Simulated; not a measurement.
**C4H14N2Si: molecular dynamics**

Aim: follow the molecule's vibrations and see whether its bonds hold. The start is relaxed first. Runs: 150 steps of 1 fs under a Nosé-Hoover thermostat at 400 K; 150 steps of 0.5 fs at constant energy, with velocities drawn for 200 K. SMILES of the start: CN(C)[Si](C)(C)N.

All numbers below are computed with an electronic-structure code (RKS CAM-B3LYP-D4/STO-3G).

**1. The structure to begin with**

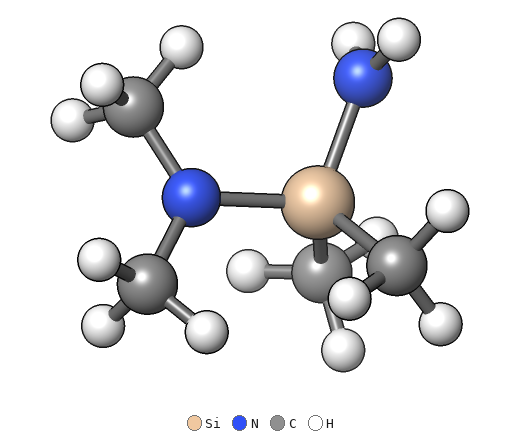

Start, viewed from a free direction; silicon light orange, nitrogen blue, carbon grey, hydrogen white.

Structure file:

```xyz
21

Si    0.0000    0.0000    0.0000
N     0.0000    0.0000    1.8200
C    -1.2162   -0.3762    2.5550
H    -1.8642   -0.9999    1.9045
H    -0.9378   -0.9533    3.4614
H    -1.7663    0.5401    2.8549
C     1.2162    0.3762    2.5550
H     1.4641   -0.4163    3.2916
H     2.0585    0.4943    1.8418
H     1.0457    1.3351    3.0874
N     1.7163    0.0000   -0.6061
H     2.2145   -0.9180   -0.7868
H     2.2175    0.9180   -0.7783
C    -0.8808    1.5259   -0.6227
H    -1.9334    1.2723   -0.8671
H    -0.8624    2.3106    0.1622
H    -0.3704    1.9025   -1.5336
C    -0.8808   -1.5259   -0.6227
H    -1.3804   -2.0377    0.2261
H    -1.6409   -1.2332   -1.3768
H    -0.1449   -2.2146   -1.0879
```

**2. Preparing the start**

File input.yaml:

```yaml
crystal:
  periodic: [false, false, false]
  atoms:
    - { symbol: Si, position_ang: [0.0, 0.0, 0.0] }
    - { symbol: "N", position_ang: [0.0, 0.0, 1.82] }
    - { symbol: C, position_ang: [-1.2162, -0.3762, 2.555] }
    - { symbol: H, position_ang: [-1.8642, -0.9999, 1.9045] }
    - { symbol: H, position_ang: [-0.9378, -0.9533, 3.4614] }
    - { symbol: H, position_ang: [-1.7663, 0.5401, 2.8549] }
    - { symbol: C, position_ang: [1.2162, 0.3762, 2.555] }
    - { symbol: H, position_ang: [1.4641, -0.4163, 3.2916] }
    - { symbol: H, position_ang: [2.0585, 0.4943, 1.8418] }
    - { symbol: H, position_ang: [1.0457, 1.3351, 3.0874] }
    - { symbol: "N", position_ang: [1.7163, 0.0, -0.6061] }
    - { symbol: H, position_ang: [2.2145, -0.918, -0.7868] }
    - { symbol: H, position_ang: [2.2175, 0.918, -0.7783] }
    - { symbol: C, position_ang: [-0.8808, 1.5259, -0.6227] }
    - { symbol: H, position_ang: [-1.9334, 1.2723, -0.8671] }
    - { symbol: H, position_ang: [-0.8624, 2.3106, 0.1622] }
    - { symbol: H, position_ang: [-0.3704, 1.9025, -1.5336] }
    - { symbol: C, position_ang: [-0.8808, -1.5259, -0.6227] }
    - { symbol: H, position_ang: [-1.3804, -2.0377, 0.2261] }
    - { symbol: H, position_ang: [-1.6409, -1.2332, -1.3768] }
    - { symbol: H, position_ang: [-0.1449, -2.2146, -1.0879] }
basis:
  gaussian: { orbitals: STO-3G }
hamiltonian:
  xc: cam_b3lyp
  dispersion: d4
relax:
  f_tol: 0.02
  max_steps: 40
```

Launch:

```sh
dft run input.yaml --threads 1 --pin off --max-ram 2048MiB --backend cpu --events-out ev --progress --plain --runs-dir out
```

Output, shortened:

```text
Warning: RAYON_NUM_THREADS=1 ignored (pool sized by the plan → 1); use --threads N
[...]
Functional definition: CAM-B3LYP
[...]
785 factors; integrals over basis functions are off by at most 1.2e-5 eV
339 factors; integrals over basis functions are off by at most 5.3e-7 eV
[...]
mean field -15048.17255668 eV, -553.0101414402 hartree, gradient 7.3e-6 eV, S^2 0.000000; 0 other end points of the search recorded, 0 dependent functions left out
[...]
reference -15048.17268323 eV, -553.0101460909 hartree; 33, 33 occupied and 20, 20 virtual orbitals, 785 factors
relax step   1: F+E_penalty+E_count = -15048.61693981 eV  Δ(F+E_penalty+E_count) = +0.000e0 eV  max|allowed force component| = 3.270e0 eV/Å  Δτ_max = 0.0000 Å  (22 SCF iters, accepted)
[...]
relax step   3: F+E_penalty+E_count = -15049.18134911 eV  Δ(F+E_penalty+E_count) = -8.124e-2 eV  max|allowed force component| = 1.964e-1 eV/Å  Δτ_max = 0.0804 Å  (25 SCF iters, accepted)
[...]
relax step   5: F+E_penalty+E_count = -15049.21824894 eV  Δ(F+E_penalty+E_count) = -1.908e-2 eV  max|allowed force component| = 4.191e-1 eV/Å  Δτ_max = 0.1950 Å  (24 SCF iters, accepted)
[...]
relax step   7: F+E_penalty+E_count = -15049.25220318 eV  Δ(F+E_penalty+E_count) = -2.016e-2 eV  max|allowed force component| = 6.098e-1 eV/Å  Δτ_max = 0.2000 Å  (24 SCF iters, accepted)
[...]
relax step   9: F+E_penalty+E_count = -15049.27461740 eV  Δ(F+E_penalty+E_count) = -6.858e-3 eV  max|allowed force component| = 1.890e-1 eV/Å  Δτ_max = 0.0936 Å  (24 SCF iters, accepted)
[...]
relax step  10: F+E_penalty+E_count = -15049.28041054 eV  Δ(F+E_penalty+E_count) = -5.793e-3 eV  max|allowed force component| = 1.673e-1 eV/Å  Δτ_max = 0.0748 Å  (24 SCF iters, accepted)
[...]
relax step  11: F+E_penalty+E_count = -15049.28608305 eV  Δ(F+E_penalty+E_count) = -5.673e-3 eV  max|allowed force component| = 1.640e-1 eV/Å  Δτ_max = 0.1035 Å  (24 SCF iters, accepted)
[...]
787 factors; integrals over basis functions are off by at most 3.5e-5 eV
339 factors; integrals over basis functions are off by at most 5.2e-7 eV
mean field -15048.83418759 eV, -553.0344559278 hartree, gradient 1.7e-5 eV, S^2 0.000000; 0 other end points of the search recorded, 0 dependent functions left out
[...]
```

**3. The log goes on: start relaxed**

The log, continued, shortened:

```text
reference -15048.83431031 eV, -553.0344604378 hartree; 33, 33 occupied and 20, 20 virtual orbitals, 787 factors
relax step  12: F+E_penalty+E_count = -15049.28993105 eV  Δ(F+E_penalty+E_count) = -3.848e-3 eV  max|allowed force component| = 1.805e-1 eV/Å  Δτ_max = 0.1025 Å  (24 SCF iters, accepted)
[...]
relax step  14: F+E_penalty+E_count = -15049.29623866 eV  Δ(F+E_penalty+E_count) = -3.517e-3 eV  max|allowed force component| = 1.272e-1 eV/Å  Δτ_max = 0.0680 Å  (24 SCF iters, accepted)
[...]
relax step  16: F+E_penalty+E_count = -15049.30116327 eV  Δ(F+E_penalty+E_count) = -1.964e-3 eV  max|allowed force component| = 1.833e-1 eV/Å  Δτ_max = 0.1192 Å  (24 SCF iters, accepted)
[...]
relax step  18: F+E_penalty+E_count = -15049.30450584 eV  Δ(F+E_penalty+E_count) = -1.092e-3 eV  max|allowed force component| = 3.456e-2 eV/Å  Δτ_max = 0.0539 Å  (24 SCF iters, accepted)
[...]
Atom 11 at     2.199185    -0.901020    -0.576386 Å, force    -0.001042    -0.002071     0.003917 eV/Å
Atom 12 at     2.177555     0.769497    -0.626826 Å, force     0.001153     0.003317     0.003232 eV/Å
Atom 13 at    -0.740831     1.580353    -0.391027 Å, force    -0.000325     0.001247     0.002575 eV/Å
Atom 14 at    -1.729989     1.663454     0.067583 Å, force     0.001877     0.000614    -0.000843 eV/Å
Atom 15 at    -0.129341     2.402931    -0.010122 Å, force    -0.000795    -0.000621    -0.001847 eV/Å
Atom 16 at    -0.859831     1.725950    -1.468086 Å, force     0.001102    -0.002012     0.003181 eV/Å
Atom 17 at    -0.989246    -1.473199    -0.724595 Å, force    -0.008487    -0.013061    -0.004299 eV/Å
Atom 18 at    -2.045450    -1.368150    -0.461122 Å, force     0.019405    -0.002308    -0.005514 eV/Å
Atom 19 at    -0.919364    -1.485850    -1.816025 Å, force    -0.003218    -0.000180     0.015904 eV/Å
Atom 20 at    -0.646569    -2.444451    -0.356493 Å, force    -0.005573     0.018406    -0.007504 eV/Å
Dipole moment:    -0.001595     0.125341     0.149738 e Å
```

Run time: 2.5 min. Hardware: 1 thread of Arm Neoverse V1, shared host; peak memory 0.17 GiB.

Relaxation path:

```
step  energy from step 1 (eV)  largest force component (eV/Å)
   1                   0.0000                          3.2696
   2                  -0.4832                          1.4071
   3                  -0.5644                          0.1964
   4                  -0.5822                          0.1779
   5                  -0.6013                          0.4191
   6                  -0.6151                          0.3009
   7                  -0.6353                          0.6098
   8                  -0.6508                          0.2563
   9                  -0.6577                          0.1890
  10                  -0.6635                          0.1673
  11                  -0.6691                          0.1640
  12                  -0.6730                          0.1805
  13                  -0.6758                          0.2066
  14                  -0.6793                          0.1272
  15                  -0.6823                          0.0599
  16                  -0.6842                          0.1833
  17                  -0.6865                          0.0632
  18                  -0.6876                          0.0346
  19                  -0.6882                          0.0464
  20                  -0.6884                          0.0194
```

Step 1 is the start.

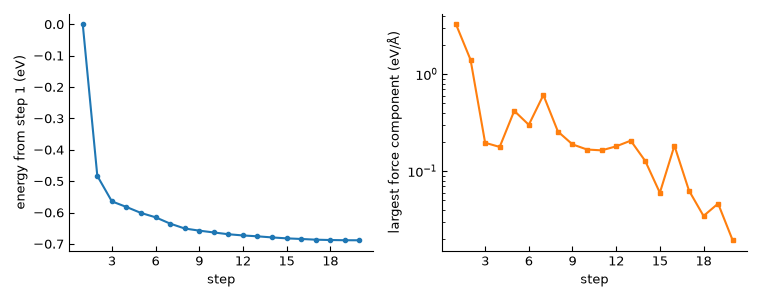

Energy and largest force along the relaxation.

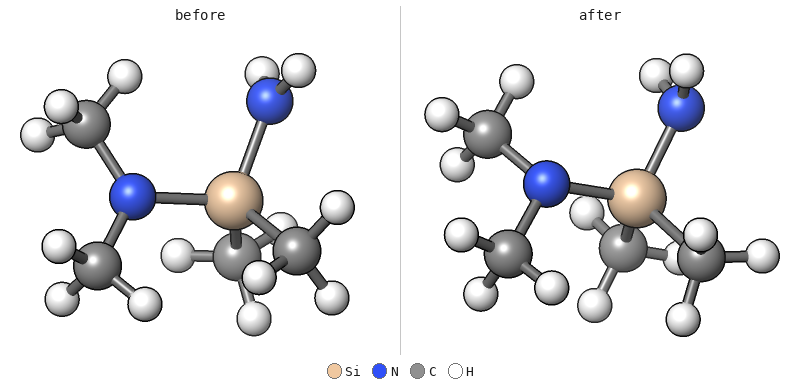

Before and after, at one scale.

After: Bond lengths (14 of 20 bonds, heavy atoms first): Si1–N2 1.768 Å, N2–C3 1.486 Å, N2–C7 1.487 Å, Si1–N11 1.739 Å, Si1–C14 1.869 Å, Si1–C18 1.864 Å, C3–H4 1.100 Å, C3–H5 1.103 Å, C3–H6 1.109 Å, C7–H8 1.103 Å, C7–H9 1.101 Å, C7–H10 1.109 Å, N11–H12 1.038 Å, N11–H13 1.037 Å. Angles (14 of 36 angles, heavy atoms first): Si1–N2–C3 117.7°, Si1–N2–C7 116.0°, C3–N2–C7 110.6°, N2–Si1–N11 109.9°, N2–Si1–C14 112.2°, N2–Si1–C18 107.2°, N11–Si1–C14 106.8°, N11–Si1–C18 109.5°, C14–Si1–C18 111.3°, N2–C3–H4 109.8°, N2–C3–H5 109.9°, N2–C3–H6 113.7°, N2–C7–H8 110.1°, N2–C7–H9 109.5°.

**4. Run 1**

150 steps of 1 fs under a Nosé-Hoover thermostat at 400 K, from the relaxed start.

File input.yaml:

```yaml
crystal:
  periodic: [false, false, false]
  atoms:
    - { symbol: Si, position_ang: [0.036466, -0.080795, -0.028511] }
    - { symbol: "N", position_ang: [0.208498, -0.373614, 1.706254] }
    - { symbol: C, position_ang: [-1.019861, -0.691879, 2.479129] }
    - { symbol: H, position_ang: [-1.602773, -1.462033, 1.952406] }
    - { symbol: H, position_ang: [-0.746859, -1.090152, 3.470648] }
    - { symbol: H, position_ang: [-1.681141, 0.183, 2.646759] }
    - { symbol: C, position_ang: [1.056979, 0.594207, 2.450142] }
    - { symbol: H, position_ang: [1.341712, 0.174757, 3.429491] }
    - { symbol: H, position_ang: [1.980083, 0.786221, 1.881146] }
    - { symbol: H, position_ang: [0.563346, 1.569387, 2.639195] }
    - { symbol: "N", position_ang: [1.60173, -0.078713, -0.785658] }
    - { symbol: H, position_ang: [2.199185, -0.90102, -0.576386] }
    - { symbol: H, position_ang: [2.177555, 0.769497, -0.626826] }
    - { symbol: C, position_ang: [-0.740831, 1.580353, -0.391027] }
    - { symbol: H, position_ang: [-1.729989, 1.663454, 0.067583] }
    - { symbol: H, position_ang: [-0.129341, 2.402931, -0.010122] }
    - { symbol: H, position_ang: [-0.859831, 1.72595, -1.468086] }
    - { symbol: C, position_ang: [-0.989246, -1.473199, -0.724595] }
    - { symbol: H, position_ang: [-2.04545, -1.36815, -0.461122] }
    - { symbol: H, position_ang: [-0.919364, -1.48585, -1.816025] }
    - { symbol: H, position_ang: [-0.646569, -2.444451, -0.356493] }
basis:
  gaussian: { orbitals: STO-3G }
hamiltonian:
  xc: cam_b3lyp
  dispersion: d4
md:
  timestep: 1.0
  n_steps: 150
  ensemble: nvt_nose_hoover
  temperature: 400.0
  initial_velocities: maxwell_boltzmann
  seed: 88312
  nose_hoover: { tau: 20.0, chain_length: 5 }
```

Launch:

```sh
dft run input.yaml --threads 1 --pin off --max-ram 2048MiB --backend cpu --events-out ev --progress --plain --runs-dir out
```

Output, shortened:

```text
Warning: RAYON_NUM_THREADS=1 ignored (pool sized by the plan → 1); use --threads N
[...]
Functional definition: CAM-B3LYP
[...]
786 factors; integrals over basis functions are off by at most 1.2e-5 eV
339 factors; integrals over basis functions are off by at most 5.4e-7 eV
[...]
mean field -15048.84930538 eV, -553.0350114964 hartree, gradient 9.9e-6 eV, S^2 0.000000; 0 other end points of the search recorded, 0 dependent functions left out
[...]
reference -15048.84942921 eV, -553.0350160470 hartree; 33, 33 occupied and 20, 20 virtual orbitals, 786 factors
md step     0: t =     0.00 fs  T =   400.0 K  F+E_penalty+E_count = -15049.30535160 eV  E_kin = 0.982376 eV  conserved = -15048.32297561 eV  (22 SCF iters)
[...]
md step    18: t =    18.00 fs  T =   297.0 K  F+E_penalty+E_count = -15048.86206866 eV  E_kin = 0.729509 eV  conserved = -15048.30746526 eV  (25 SCF iters, 3 dispersion substeps)
[...]
md step    36: t =    36.00 fs  T =   217.0 K  F+E_penalty+E_count = -15048.39010303 eV  E_kin = 0.532913 eV  conserved = -15048.29522188 eV  (23 SCF iters, 3 dispersion substeps)
[...]
md step    54: t =    54.00 fs  T =   348.9 K  F+E_penalty+E_count = -15048.42606033 eV  E_kin = 0.856819 eV  conserved = -15048.29203460 eV  (24 SCF iters, 3 dispersion substeps)
[...]
md step    72: t =    72.00 fs  T =   353.9 K  F+E_penalty+E_count = -15048.19915661 eV  E_kin = 0.869112 eV  conserved = -15048.28428908 eV  (24 SCF iters, 3 dispersion substeps)
md step    73: t =    73.00 fs  T =   375.0 K  F+E_penalty+E_count = -15048.24310335 eV  E_kin = 0.920922 eV  conserved = -15048.28387778 eV  (24 SCF iters, 3 dispersion substeps)
```

**5. More of the same log: dynamics from the start**

The log, continued, shortened:

```text
md step    74: t =    74.00 fs  T =   445.7 K  F+E_penalty+E_count = -15048.41636588 eV  E_kin = 1.094613 eV  conserved = -15048.29178864 eV  (24 SCF iters, 3 dispersion substeps)
[...]
md step    93: t =    93.00 fs  T =   370.7 K  F+E_penalty+E_count = -15048.19231940 eV  E_kin = 0.910415 eV  conserved = -15048.29221003 eV  (25 SCF iters, 3 dispersion substeps)
[...]
md step   112: t =   112.00 fs  T =   332.1 K  F+E_penalty+E_count = -15048.12973978 eV  E_kin = 0.815678 eV  conserved = -15048.29640160 eV  (26 SCF iters, 3 dispersion substeps)
[...]
md step   131: t =   131.00 fs  T =   448.9 K  F+E_penalty+E_count = -15048.27692150 eV  E_kin = 1.102518 eV  conserved = -15048.29323947 eV  (25 SCF iters, 3 dispersion substeps)
[...]
Atom 11 at     2.069720    -0.744902    -0.957917 Å, force     0.445971    -0.045816     0.091180 eV/Å
Atom 12 at     2.183664     0.852955    -0.371262 Å, force     0.690132     0.458019     0.170186 eV/Å
Atom 13 at    -0.910536     1.383539    -0.676053 Å, force    -3.038404     0.682024     0.721466 eV/Å
Atom 14 at    -1.992245     1.535301    -0.283747 Å, force     2.081948    -0.589081    -0.882383 eV/Å
Atom 15 at    -0.379362     2.292729    -0.355300 Å, force    -0.005686    -0.050578    -0.986987 eV/Å
Atom 16 at    -0.957157     1.168949    -1.768693 Å, force     0.104439     1.164765     0.674155 eV/Å
Atom 17 at    -0.712950    -1.598911    -0.765300 Å, force     0.982292    -1.051621     0.041990 eV/Å
Atom 18 at     0.077430    -2.434221    -0.678956 Å, force    -1.795446     1.227257    -0.015526 eV/Å
Atom 19 at    -1.700881    -1.895675    -0.277027 Å, force     1.437812     0.195122    -1.451769 eV/Å
Atom 20 at    -0.725627    -1.298845    -1.852736 Å, force    -0.937787    -0.974856     1.088164 eV/Å
Dipole moment:     0.107158    -0.121656     0.148704 e Å
```

Wall time 18 min (1 thread of Arm Neoverse V1, shared host); peak memory 0.17 GiB.

**6. Frames and traces**

The trajectory, every 8 steps (energies from step 0):

```
time (fs)  T (K)  potential energy change (meV/atom)  conserved energy change (meV/atom)
      0.0    400                                 0.0                                0.00
      8.0    247                                20.0                                0.91
     16.0    215                                29.3                                1.08
     24.0    241                                33.3                                0.74
     32.0    253                                37.5                                1.20
     40.0    293                                36.9                                1.00
     48.0    333                                38.3                                1.18
     56.0    434                                33.1                                0.91
     64.0    320                                52.1                                1.61
     72.0    354                                52.7                                1.84
     80.0    388                                50.4                                1.43
     88.0    545                                32.5                                0.96
     96.0    494                                38.3                                1.23
    104.0    305                                59.6                                1.69
    112.0    332                                56.0                                1.27
    120.0    332                                57.6                                1.72
    128.0    451                                47.1                                1.56
    136.0    466                                49.7                                1.37
    144.0    542                                44.1                                1.38
    150.0    386                                62.6                                1.69
```

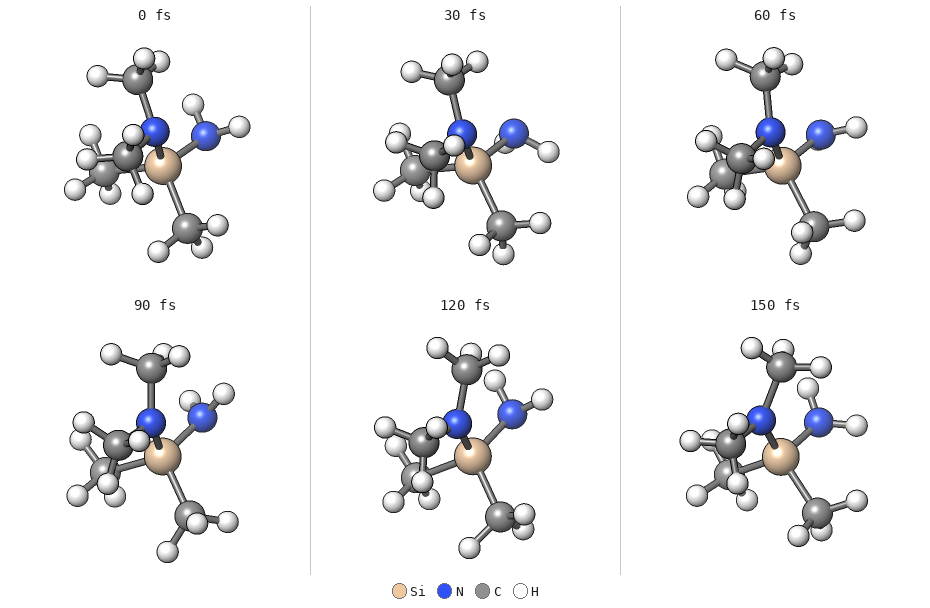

The system at six times, viewed from a free direction. Sticks join atoms within a bonding distance in each frame.

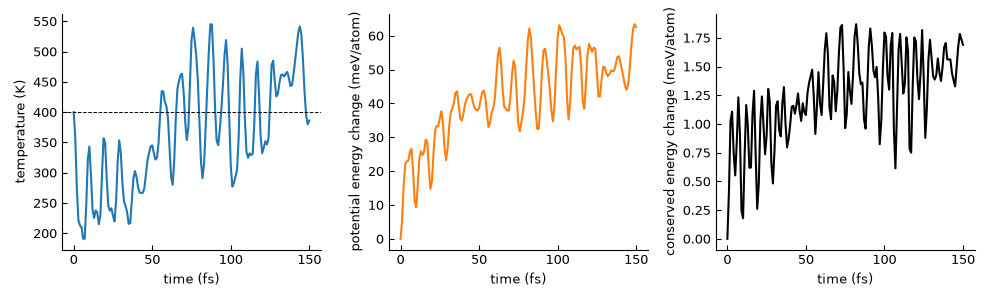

Time series of the run, each on its own scale. The dashed line is the set temperature.

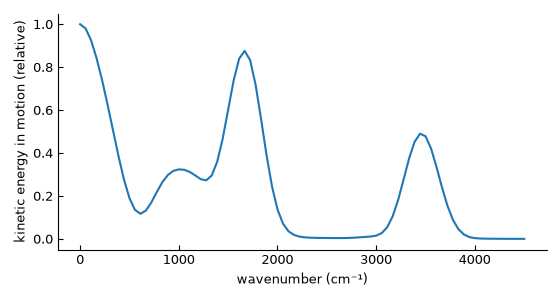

Power spectrum of the mass-weighted velocities; a run of 150 fs resolves no finer than about 440 cm⁻¹.

Maxima of the velocity power spectrum (cm⁻¹, relative height; resolution about 440 cm⁻¹): 1000 (32), 1670 (88), 3450 (49).

[end of part 1 of 2]
